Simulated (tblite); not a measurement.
## Geometry relaxation, with input and output: CH12S2Si4 (part 1 of 3)

System: CH12S2Si4.
Method: GFN2-xTB geometry optimisation, gas phase (tblite 0.8.0).

It belongs to a series of runs on one base structure; here: O replaced by S.

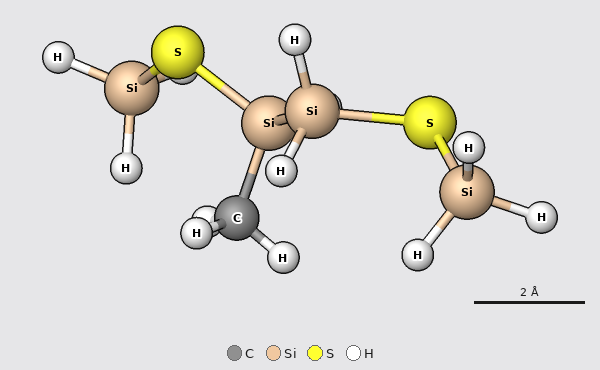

**Figure 1.** The input geometry (ball-and-stick view, seen at a tilt). Bond lengths as drawn: C–H 1.10 to 1.12 Å, C–Si 1.85 Å, H–Si 1.46 to 1.48 Å, Si–Si 2.22 Å and S–Si 2.13 to 2.17 Å.

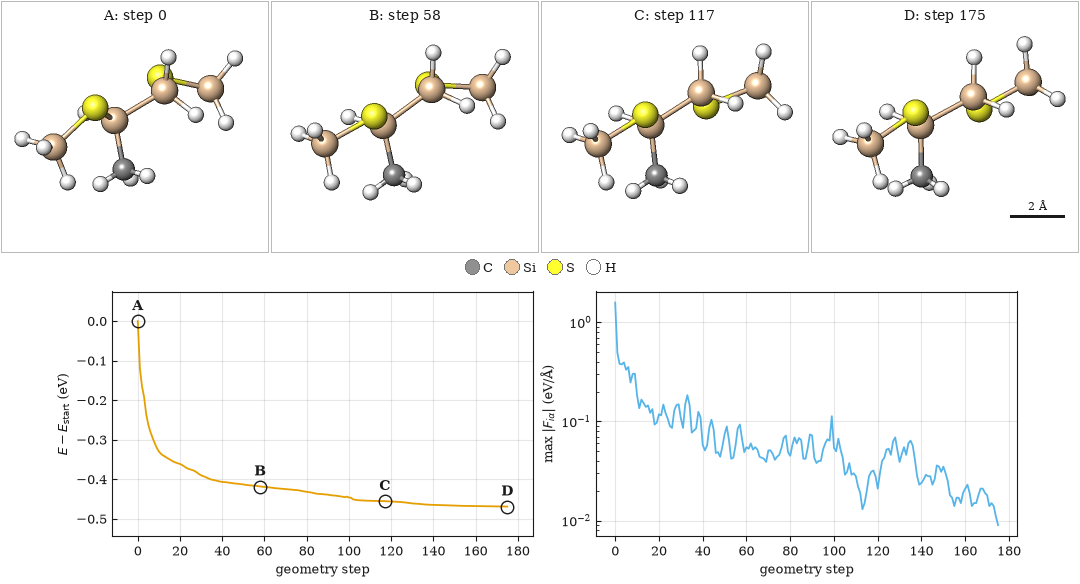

**Figure 2.** Frames of the relaxation (ball-and-stick view, seen at a tilt) above the curves, on which the letters mark them (steps are counted from 0).

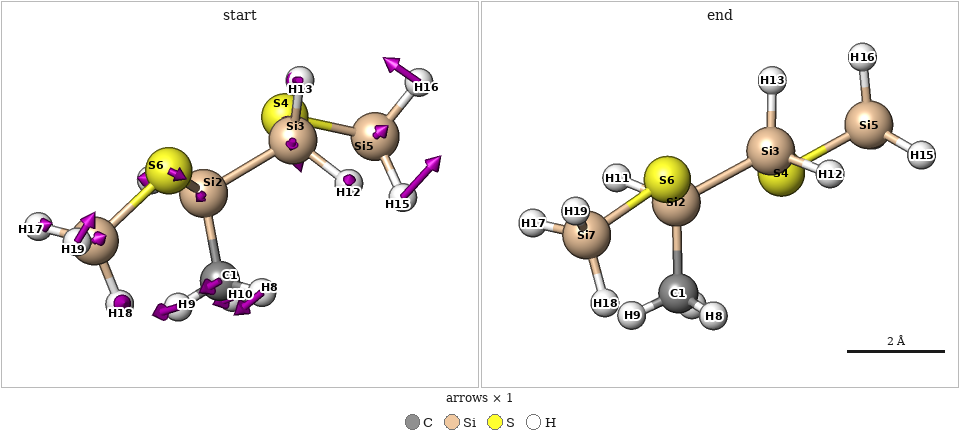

**Figure 3.** Before (left) and after (right) the relaxation, at one scale (ball-and-stick view, seen at a tilt). The pink arrows give the displacements, at true length. After 175 geometry steps the energy has fallen by 0.469 eV. Largest force component: 1.6 eV/Å at the start, 0.009 eV/Å at the end. The atom that moves furthest after the best rigid fit is H15 (1.27 Å). By element the largest moves are H 1.27 Å, S 1.23 Å, C 0.61 Å, Si 0.43 Å. Among the contacts that change: Si2–Si3 2.217 → 2.303 Å, C1–Si2 1.846 → 1.904 Å, C1–H10 1.119 → 1.086 Å, Si2–S6 2.140 → 2.172 Å. Among the angles that change: Si3–Si2–S6 112.6° → 102.5°, Si2–Si3–H12 108.3° → 117.0°, S6–Si7–H19 112.0° → 103.4°. (Atoms are counted from 1 in the order of the input.)

The input that produced these results follows, with the program's output.

## The input
```
{"job": {"kind": "relax", "xc": "GFN2-xTB", "basis": "xTB"}, "charge": 0, "multiplicity": 1}
C      0.967000     1.284900    -0.921100
Si     0.728900    -0.242400     0.087900
Si    -1.242900    -0.160100     1.097200
S     -2.585100    -1.326000    -0.137500
Si    -4.414400    -0.255000    -0.336700
S      2.358000    -0.344600     1.472500
Si     4.151100    -0.017500     0.304100
H      0.821900     2.193900    -0.282000
H      2.002300     1.323000    -1.291300
H      0.226200     1.331900    -1.757900
H      0.824800    -1.408600    -0.819200
H     -1.680700     1.257900     1.148800
H     -1.205400    -0.729500     2.445800
H     -5.204700    -0.809700    -1.437700
H     -4.170800     1.179200    -0.557900
H     -5.174000    -0.444600     0.921500
H      4.375700    -1.194700    -0.530300
H      3.895100     1.129100    -0.567000
H      5.317200     0.272300     1.153200
```

The first line tells a small driver script what to run in tblite; the rest is the geometry in Å.

Run as:
```bash
OMP_NUM_THREADS=1 python <driver script> task.json out
```

## What the program printed
```
step      E/eV     max force
  0    -591.98352    1.717
  1    -592.10271    0.598
  2    -592.14808    0.477
  3    -592.17603    0.450
  4    -592.21932    0.464
  5    -592.24570    0.371
  6    -592.26381    0.389
  7    -592.27829    0.285
  8    -592.29182    0.329
  9    -592.30373    0.347
 10    -592.31311    0.258
 11    -592.31906    0.156
 12    -592.32299    0.172
 13    -592.32640    0.174
 14    -592.32959    0.169
 15    -592.33274    0.169
 16    -592.33596    0.138
 17    -592.33891    0.141
 18    -592.34113    0.132
 19    -592.34283    0.110
 20    -592.34465    0.144
 21    -592.34720    0.151
 22    -592.35070    0.180
 23    -592.35436    0.179
 24    -592.35694    0.115
 25    -592.35858    0.117
 26    -592.36020    0.117
 27    -592.36256    0.200
 28    -592.36607    0.237
 29    -592.37012    0.186
 30    -592.37325    0.127
 31    -592.37540    0.118
 32    -592.37754    0.197
 33    -592.38007    0.217
 34    -592.38249    0.156
 35    -592.38418    0.085
 36    -592.38529    0.085
 37    -592.38641    0.115
 38    -592.38784    0.135
 39    -592.38914    0.110
 40    -592.38988    0.068
 41    -592.39033    0.055
 42    -592.39087    0.064
 43    -592.39164    0.087
 44    -592.39258    0.108
 45    -592.39341    0.096
 46    -592.39397    0.054
 47    -592.39441    0.053
 48    -592.39489    0.054
 49    -592.39558    0.064
 50    -592.39634    0.080
 51    -592.39728    0.092
 52    -592.39813    0.067
 53    -592.39868    0.050
 54    -592.39901    0.046
 55    -592.39937    0.062
 56    -592.39991    0.093
 57    -592.40069    0.104
 58    -592.40154    0.081
 59    -592.40215    0.050
 60    -592.40256    0.055
 61    -592.40298    0.055
 62    -592.40355    0.067
 63    -592.40430    0.071
 64    -592.40508    0.066
 65    -592.40571    0.054
 66    -592.40619    0.054
 67    -592.40662    0.053
 68    -592.40709    0.057
 69    -592.40759    0.054
 70    -592.40806    0.062
 71    -592.40851    0.056
 72    -592.40895    0.059
 73    -592.40940    0.053
 74    -592.40985    0.050
 75    -592.41036    0.056
 76    -592.41101    0.060
 77    -592.41197    0.079
 78    -592.41311    0.078
 79    -592.41421    0.060
 80    -592.41506    0.058
 81    -592.41579    0.080
 82    -592.41654    0.084
 83    -592.41763    0.070
 84    -592.41907    0.072
 85    -592.41985    0.065
 86    -592.42026    0.058
 87    -592.42066    0.047
 88    -592.42113    0.058
 89    -592.42153    0.084
 90    -592.42213    0.084
 91    -592.42331    0.058
 92    -592.42376    0.052
 93    -592.42438    0.047
 94    -592.42488    0.049
 95    -592.42563    0.066
 96    -592.42650    0.092
 97    -592.42747    0.091
 98    -592.42832    0.073
 99    -592.42716    0.145
100    -592.42939    0.060
101    -592.42994    0.058
102    -592.43416    0.085
103    -592.43514    0.070
104    -592.43610    0.049
105    -592.43645    0.037
106    -592.43676    0.037
107    -592.43701    0.043
108    -592.43729    0.035
109    -592.43752    0.032
110    -592.43771    0.031
111    -592.43784    0.025
112    -592.43792    0.022
113    -592.43796    0.015
114    -592.43803    0.019
115    -592.43815    0.024
116    -592.43835    0.033
117    -592.43861    0.036
118    -592.43887    0.032
119    -592.43909    0.035
120    -592.43928    0.031
121    -592.43952    0.048
122    -592.43982    0.054
123    -592.44018    0.048
124    -592.44056    0.053
125    -592.44098    0.056
126    -592.44147    0.054
127    -592.44210    0.069
128    -592.44291    0.078
129    -592.44372    0.063
130    -592.44429    0.040
131    -592.44466    0.047
132    -592.44498    0.055
133    -592.44537    0.060
134    -592.44588    0.067
135    -592.44652    0.065
136    -592.44699    0.061
137    -592.44734    0.051
138    -592.44753    0.033
139    -592.44782    0.025
140    -592.44796    0.024
141    -592.44817    0.028
142    -592.44831    0.031
143    -592.44847    0.032
144    -592.44863    0.032
145    -592.44881    0.026
146    -592.44899    0.028
147    -592.44919    0.037
148    -592.44942    0.036
149    -592.44967    0.032
150    -592.44990    0.037
151    -592.45007    0.035
152    -592.45025    0.029
153    -592.45040    0.019
154    -592.45052    0.020
155    -592.45061    0.017
156    -592.45070    0.018
157    -592.45079    0.018
158    -592.45089    0.023
159    -592.45100    0.023
160    -592.45112    0.022
161    -592.45123    0.025
162    -592.45133    0.021
163    -592.45141    0.016
164    -592.45148    0.017
165    -592.45156    0.021
166    -592.45164    0.023
167    -592.45174    0.028
168    -592.45186    0.025
169    -592.45196    0.023
170    -592.45203    0.021
171    -592.45207    0.015
172    -592.45212    0.020
173    -592.45217    0.020
174    -592.45222    0.013
175    -592.45225    0.010
```

## Trajectory as extended XYZ (Å, eV, eV/Å), 26 of the 176 frames kept, from step=0 to step=175
```
19
Properties=species:S:1:pos:R:3:forces:R:3 step=0 energy=-591.98352
C     0.9670    1.2849   -0.9211   -0.1670   1.5780  -0.6570
Si    0.7289   -0.2424    0.0879    0.7440  -1.2950  -0.6460
Si   -1.2429   -0.1601    1.0972   -0.9690   0.2950   0.8860
S    -2.5851   -1.3260   -0.1375    0.1940   0.0390  -0.0160
Si   -4.4144   -0.2550   -0.3367   -0.7760   0.3300   0.3420
S     2.3580   -0.3446    1.4725    0.5640   0.0090   0.2780
Si    4.1511   -0.0175    0.3041    0.1650   0.0150  -0.0420
H     0.8219    2.1939   -0.2820    0.0890  -0.6430  -0.6190
H     2.0023    1.3230   -1.2913   -0.6710   0.1750  -0.2320
H     0.2262    1.3319   -1.7579    0.8470   0.0900   0.6160
H     0.8248   -1.4086   -0.8192    0.1860   0.0920   0.1050
H    -1.6807    1.2579    1.1488   -0.1840  -0.3920   0.0500
H    -1.2054   -0.7295    2.4458   -0.3090   0.0660  -0.0680
H    -5.2047   -0.8097   -1.4377    0.3280  -0.0360   0.0920
H    -4.1708    1.1792   -0.5579    0.0970  -0.2710   0.0380
H    -5.1740   -0.4446    0.9215    0.2600   0.0790  -0.2970
H     4.3757   -1.1947   -0.5303   -0.0460   0.0050   0.0900
H     3.8951    1.1291   -0.5670    0.1120  -0.0090   0.0930
H     5.3172    0.2723    1.1532   -0.4650  -0.1270  -0.0120
19
Properties=species:S:1:pos:R:3:forces:R:3 step=7 energy=-592.27829
C     0.9763    1.3119   -0.9407   -0.0210   0.1680  -0.2250
Si    0.7729   -0.3077    0.0520    0.0970   0.0630  -0.1660
Si   -1.2487   -0.1591    1.1505   -0.0050   0.0380   0.0760
S    -2.5999   -1.2686   -0.1380    0.1810  -0.0670   0.0150
Si   -4.4623   -0.2337   -0.3056   -0.0530   0.0540   0.0920
S     2.4315   -0.3464    1.4913   -0.2470  -0.0150  -0.1330
Si    4.1593   -0.0221    0.2783    0.0670  -0.0010   0.0270
H     0.8198    2.1971   -0.3177    0.0600  -0.2080  -0.0320
H     1.9596    1.4016   -1.3953    0.0140  -0.0040   0.0800
H     0.2720    1.3757   -1.7664   -0.1410  -0.0850   0.0820
H     0.9076   -1.4688   -0.8582    0.1290   0.1870   0.1720
H    -1.7689    1.2213    1.1752   -0.0040  -0.1930   0.0670
H    -1.3144   -0.7335    2.4960   -0.1540   0.0610  -0.1000
H    -5.1392   -0.8380   -1.4422    0.0710  -0.0270   0.0460
H    -4.1429    1.1663   -0.5513   -0.0340   0.0370   0.0290
H    -5.1758   -0.4322    0.9506   -0.0190   0.0570  -0.0400
H     4.3697   -1.2150   -0.5252    0.0140  -0.0330  -0.0490
H     3.9269    1.1452   -0.5594    0.0600   0.0220  -0.0340
H     5.2467    0.2455    1.1989   -0.0140  -0.0530   0.0930
19
Properties=species:S:1:pos:R:3:forces:R:3 step=14 energy=-592.32959
C     0.9723    1.3231   -0.9882   -0.0530   0.0530  -0.0100
Si    0.7766   -0.2803    0.0134    0.0480  -0.1150   0.1140
Si   -1.2332   -0.1715    1.1573   -0.0250   0.0050  -0.0050
S    -2.5763   -1.2610   -0.1419    0.0110  -0.0830  -0.0550
Si   -4.4465   -0.2260   -0.2785    0.0500  -0.0050   0.0230
S     2.4126   -0.3400    1.4563   -0.1400   0.0460   0.0450
Si    4.1655   -0.0308    0.2803    0.0310  -0.0010   0.0050
H     0.8278    2.1751   -0.3272   -0.0160   0.0700  -0.0430
H     1.9539    1.4294   -1.4394   -0.0400  -0.0420  -0.0590
H     0.2294    1.3776   -1.7769   -0.0190   0.0440  -0.0360
H     0.9896   -1.4544   -0.8421    0.0040   0.0300  -0.0170
H    -1.8075    1.1764    1.2122    0.0280   0.0500   0.0080
H    -1.4048   -0.7264    2.4969    0.0220  -0.0440  -0.0180
H    -5.0864   -0.8560   -1.4166   -0.0160  -0.0400  -0.0270
H    -4.1497    1.1753   -0.5325    0.0060   0.0710   0.0230
H    -5.1889   -0.4058    0.9590    0.0010   0.0110   0.0420
H     4.3736   -1.2175   -0.5330    0.0270  -0.0350  -0.0410
H     3.9708    1.1432   -0.5586    0.0420   0.0270  -0.0230
H     5.2114    0.2093    1.2517    0.0390  -0.0420   0.0750
19
Properties=species:S:1:pos:R:3:forces:R:3 step=21 energy=-592.34720
C     0.9417    1.3301   -1.0075   -0.0090   0.0550  -0.0470
Si    0.7704   -0.2699    0.0097   -0.0090  -0.0270   0.1070
Si   -1.2459   -0.1800    1.1501    0.0680  -0.0450  -0.0340
S    -2.5623   -1.2854   -0.1651   -0.0970   0.1150   0.0150
Si   -4.4265   -0.2225   -0.2675    0.0650  -0.0400   0.0100
S     2.3909   -0.2974    1.4685    0.0190   0.0490  -0.1030
Si    4.1714   -0.0398    0.2990   -0.0120   0.0030   0.0080
H     0.8238    2.2004   -0.3671    0.0030   0.0370   0.0340
H     1.9118    1.4104   -1.4847    0.0720  -0.0080  -0.0510
H     0.1928    1.3961   -1.7882   -0.0970  -0.0430  -0.0340
H     1.0260   -1.4335   -0.8482   -0.0180   0.0190  -0.0060
H    -1.7997    1.1766    1.2281   -0.0090   0.0050  -0.0180
H    -1.4266   -0.7554    2.4795    0.0270  -0.0360  -0.0080
H    -5.0632   -0.8724   -1.3973   -0.0390   0.0160  -0.0210
H    -4.1483    1.1906   -0.5036    0.0330  -0.0400  -0.0050
H    -5.1728   -0.3870    0.9726    0.0440  -0.0210   0.0200
H     4.3845   -1.2173   -0.5395   -0.0380   0.0420   0.0770
H     4.0229    1.1398   -0.5526    0.0220  -0.0450   0.0760
H     5.1993    0.1562    1.3063   -0.0250  -0.0370  -0.0200
19
Properties=species:S:1:pos:R:3:forces:R:3 step=28 energy=-592.36607
C     0.9012    1.3511   -1.0555    0.0230  -0.0920  -0.0030
Si    0.7706   -0.2375    0.0032   -0.1400   0.1460  -0.1230
Si   -1.2403   -0.1982    1.1458    0.0530  -0.0500  -0.0750
S    -2.5563   -1.2703   -0.1957    0.0400  -0.0130  -0.0090
Si   -4.4190   -0.2219   -0.2522    0.0650  -0.0200  -0.0140
S     2.3676   -0.2016    1.4569    0.1050  -0.0020   0.1460
Si    4.1856   -0.0472    0.3364   -0.0450  -0.0130   0.0330
H     0.8271    2.2414   -0.4310    0.0150  -0.0610  -0.0730
H     1.8498    1.3914   -1.5871   -0.0350   0.0550   0.0110
H     0.1084    1.3898   -1.7984    0.0050   0.0170   0.0480
H     1.0529   -1.3878   -0.8570    0.0010  -0.0610  -0.0270
H    -1.7894    1.1577    1.2352   -0.0320   0.0150   0.0400
H    -1.4258   -0.8276    2.4488    0.0280   0.0060   0.0180
H    -5.0681   -0.8678   -1.3779   -0.0640   0.0400   0.0150
H    -4.1144    1.1842   -0.4781   -0.0190   0.0350  -0.0310
H    -5.1133   -0.3881    1.0146   -0.0260  -0.0280   0.0320
H     4.3619   -1.2249   -0.4998   -0.0440  -0.0540  -0.0050
H     4.1106    1.1415   -0.4990    0.0200   0.0690  -0.0110
H     5.1811    0.0551    1.3830    0.0520   0.0130   0.0280
```

Cost: the GFN2-xTB geometry optimisation behind this (19 atoms in its input) took 2 s of wall time on one thread of Arm Neoverse V2, with a peak memory of 0.18 GiB. The host was shared with other jobs, which can slow a run.
